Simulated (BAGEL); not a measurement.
# C3H4ClF (SMILES C/C(F)=C\Cl): RI-MP2/cc-pVDZ (density fitting with qzvpp-jkfit)

What is the energy change on altering one bond length of C3H4ClF at RI-MP2/cc-pVDZ (density fitting with qzvpp-jkfit)? 

The results are computed with BAGEL 1.2.2.

## (1) The structure to begin with

C3H4ClF has 9 atoms, charge 0, and is taken as a singlet. SMILES: `C/C(F)=C\Cl`. Geometry: relaxed at GFN2-xTB.

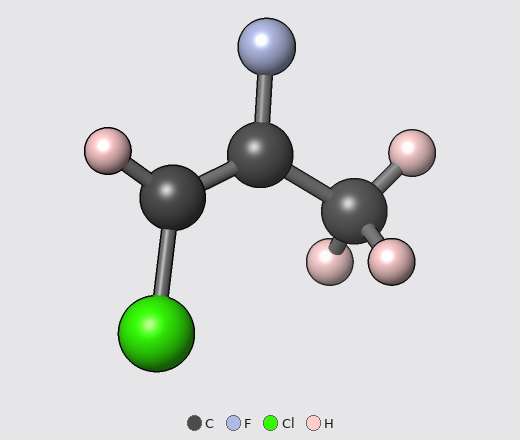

Viewed from a chosen angle; carbon dark grey, fluorine light blue, chlorine green, hydrogen pink.

## (2) The energy at RI-MP2/cc-pVDZ (density fitting with qzvpp-jkfit)

calc.json reads:

```json
{ "bagel" : [

{
  "title" : "molecule",
  "basis" : "cc-pvdz.json",
  "df_basis" : "qzvpp-jkfit",
  "angstrom" : true,
  "geometry" : [
    { "atom" : "C", "xyz" : [   -0.140970,   -1.122640,   -0.219010 ] },
    { "atom" : "C", "xyz" : [    0.519750,    0.191320,    0.009940 ] },
    { "atom" : "F", "xyz" : [    1.869600,    0.167990,   -0.067980 ] },
    { "atom" : "C", "xyz" : [   -0.056480,    1.355560,    0.276800 ] },
    { "atom" : "Cl", "xyz" : [   -1.760720,    1.494330,    0.397310 ] },
    { "atom" : "H", "xyz" : [   -0.712410,   -1.417110,    0.659810 ] },
    { "atom" : "H", "xyz" : [    0.612040,   -1.877480,   -0.426680 ] },
    { "atom" : "H", "xyz" : [   -0.828690,   -1.058450,   -1.060600 ] },
    { "atom" : "H", "xyz" : [    0.497880,    2.266470,    0.430410 ] }
  ]
},
{ "title" : "hf" },
{ "title" : "mp2", "ncore" : 9 }

]}
```

The basis set cc-pVDZ is read from a file made from the Basis Set Exchange's data (not shown).

The run is started by

```bash
$ BAGEL_NUM_THREADS=1 BAGEL calc.json > calc.out
```

Standard output:

```text
* using 1 threads per process

  ===============================================================
  ===============================================================

  *** Geometry ***

  { "atom" : "C", "xyz" : [     -0.266395,     -2.121482,     -0.413869 ] },
  { "atom" : "C", "xyz" : [      0.982185,      0.361542,      0.018784 ] },
  { "atom" : "F", "xyz" : [      3.533032,      0.317455,     -0.128464 ] },
  { "atom" : "C", "xyz" : [     -0.106732,      2.561637,      0.523076 ] },
  { "atom" : "Cl", "xyz" : [     -3.327279,      2.823874,      0.750807 ] },
  { "atom" : "H", "xyz" : [     -1.346260,     -2.677950,      1.246860 ] },
  { "atom" : "H", "xyz" : [      1.156588,     -3.547923,     -0.806308 ] },
  { "atom" : "H", "xyz" : [     -1.565997,     -2.000181,     -2.004244 ] },
  { "atom" : "H", "xyz" : [      0.940857,      4.283008,      0.813357 ] },

  Number of auxiliary basis functions:      502

  Since a DF basis is specified, we compute 2- and 3-index integrals:
    o Being stored without compression. Storage requirement is 0.035 GB

  Number of basis functions:       94
  Number of electrons      :       48

    * METHOD: MOLECULE                             0.29

  *** RHF ***

  === Nuclear Repulsion ===
   211.7019076763

      * DIIS with orbital gradients will be used.

  === RHF iteration (cc-pvdz.json) ===
      0       -674.71453658          0.01132693           0.10
      1       -674.82931526          0.00551585           0.09
      2       -674.85352229          0.00155555           0.09
      3       -674.85590914          0.00043720           0.09
      4       -674.85606170          0.00008179           0.09
      5       -674.85607111          0.00002375           0.09
      6       -674.85607228          0.00000969           0.09
      7       -674.85607240          0.00000317           0.10
      8       -674.85607242          0.00000129           0.09
      9       -674.85607242          0.00000052           0.09
     10       -674.85607242          0.00000018           0.09
     11       -674.85607242          0.00000007           0.09
     12       -674.85607242          0.00000003           0.09
     13       -674.85607242          0.00000001           0.09
    * SCF iteration converged.

    * Permanent dipole moment:
           (    0.074624,     0.381994,     0.072798) a.u.

    * METHOD: HF                                   1.48

  *** RHF ***

  === Nuclear Repulsion ===
   211.7019076763

      * DIIS with orbital gradients will be used.

  === RHF iteration (cc-pvdz.json) ===
      0       -674.85607242          0.00000001           0.09
    * SCF iteration converged.

    * Permanent dipole moment:
           (    0.074623,     0.381994,     0.072798) a.u.

  === DF-MP2 calculation ===

    * freezing 9 orbitals
    * 3-index integral transformation done
    * assembly done

      MP2 correlation energy:   -0.7252394039      0.07

      MP2 total energy:       -675.5813118269

    * METHOD: MP2                                  0.27

  ===============================================================
```

It took 2.2 s on 1 thread of Arm Neoverse V1, shared host; peak memory 0.14 GiB.

## (3) The distorted shape at the same level

job.json reads:

```json
{ "bagel" : [

{
  "title" : "molecule",
  "basis" : "cc-pvdz.json",
  "df_basis" : "qzvpp-jkfit",
  "angstrom" : "true",
  "geometry" : [
    { "atom" : "C", "xyz" : [      -0.743346,      -0.518800,      -0.052883 ] },
    { "atom" : "C", "xyz" : [      -0.082626,       0.795160,       0.176067 ] },
    { "atom" : "F", "xyz" : [       1.267224,       0.771830,       0.098147 ] },
    { "atom" : "C", "xyz" : [      -0.658856,       1.959400,       0.442927 ] },
    { "atom" : "Cl", "xyz" : [      -2.363096,       2.098170,       0.563437 ] },
    { "atom" : "H", "xyz" : [      -1.314786,      -0.813270,       0.825937 ] },
    { "atom" : "H", "xyz" : [       0.612040,      -1.877480,      -0.426680 ] },
    { "atom" : "H", "xyz" : [      -1.431066,      -0.454610,      -0.894473 ] },
    { "atom" : "H", "xyz" : [      -0.104496,       2.870310,       0.596537 ] }
  ]
},

{
  "title" : "hf"
},

{
  "title" : "mp2",
  "ncore" : 9
}

]}
```

The basis set cc-pVDZ is read from a file made from the Basis Set Exchange's data (not shown).

The run is started by

```bash
$ BAGEL_NUM_THREADS=1 BAGEL job.json > job.out
```

Standard output:

```text
* using 1 threads per process

  ===============================================================
  ===============================================================

  *** Geometry ***

  { "atom" : "C", "xyz" : [     -1.404720,     -0.980390,     -0.099934 ] },
  { "atom" : "C", "xyz" : [     -0.156141,      1.502635,      0.332718 ] },
  { "atom" : "F", "xyz" : [      2.394706,      1.458547,      0.185471 ] },
  { "atom" : "C", "xyz" : [     -1.245057,      3.702729,      0.837011 ] },
  { "atom" : "Cl", "xyz" : [     -4.465604,      3.964967,      1.064742 ] },
  { "atom" : "H", "xyz" : [     -2.484585,     -1.536858,      1.560795 ] },
  { "atom" : "H", "xyz" : [      1.156588,     -3.547923,     -0.806308 ] },
  { "atom" : "H", "xyz" : [     -2.704323,     -0.859088,     -1.690309 ] },
  { "atom" : "H", "xyz" : [     -0.197469,      5.424100,      1.127292 ] },

  Number of auxiliary basis functions:      502

  Since a DF basis is specified, we compute 2- and 3-index integrals:
    o Being stored without compression. Storage requirement is 0.035 GB

  Number of basis functions:       94
  Number of electrons      :       48

    * METHOD: MOLECULE                             0.30

  *** RHF ***

  === Nuclear Repulsion ===
   209.0464526658

      * DIIS with orbital gradients will be used.

  === RHF iteration (cc-pvdz.json) ===
      0       -674.54996609          0.01141528           0.10
      1       -674.67657962          0.00584404           0.09
      2       -674.70578270          0.00148082           0.09
      3       -674.70848022          0.00037864           0.09
      4       -674.70863831          0.00013540           0.09
      5       -674.70866281          0.00003678           0.09
      6       -674.70866634          0.00001125           0.09
      7       -674.70866661          0.00000413           0.09
      8       -674.70866663          0.00000153           0.09
      9       -674.70866663          0.00000072           0.09
     10       -674.70866663          0.00000024           0.09
     11       -674.70866663          0.00000009           0.09
     12       -674.70866663          0.00000004           0.09
     13       -674.70866663          0.00000001           0.09
     14       -674.70866663          0.00000001           0.09
    * SCF iteration converged.

    * Permanent dipole moment:
           (    0.298990,     0.059980,    -0.008927) a.u.

    * METHOD: HF                                   1.54

  *** RHF ***

  === Nuclear Repulsion ===
   209.0464526658

      * DIIS with orbital gradients will be used.

  === RHF iteration (cc-pvdz.json) ===
      0       -674.70866663          0.00000000           0.08
    * SCF iteration converged.

    * Permanent dipole moment:
           (    0.298990,     0.059980,    -0.008927) a.u.

  === DF-MP2 calculation ===

    * freezing 9 orbitals
    * 3-index integral transformation done
    * assembly done

      MP2 correlation energy:   -0.7396179857      0.07

      MP2 total energy:       -675.4482846202

    * METHOD: MP2                                  0.26

  ===============================================================
```

It took 2.2 s on 1 thread of Arm Neoverse V1, shared host; peak memory 0.14 GiB.

## (4) What came out

At RI-MP2/cc-pVDZ (density fitting with qzvpp-jkfit), 9 core orbitals frozen:

```
                                                         quantity          value
                                        first shape: total energy  -675.58131 Eh
         first shape: correlation energy (9 core orbitals frozen)     -725.2 mEh
                                    distorted shape: total energy  -675.44828 Eh
     distorted shape: correlation energy (9 core orbitals frozen)     -739.6 mEh
energy change with the C1–H7 bond stretched from 1.086 to 1.955 Å       3.620 eV
```

**Reading.** One bond (distorted shape) is far stretched, which a spin-restricted single reference describes badly; perturbation theory on it can break down and give far too much correlation. With the C1–H7 bond stretched from 1.086 to 1.955 Å the energy rises by 3.62 eV (349 kJ/mol). The first shape isn't relaxed at this level, so the change isn't measured from a minimum. A restricted reference can't describe the breaking bond well at this length.
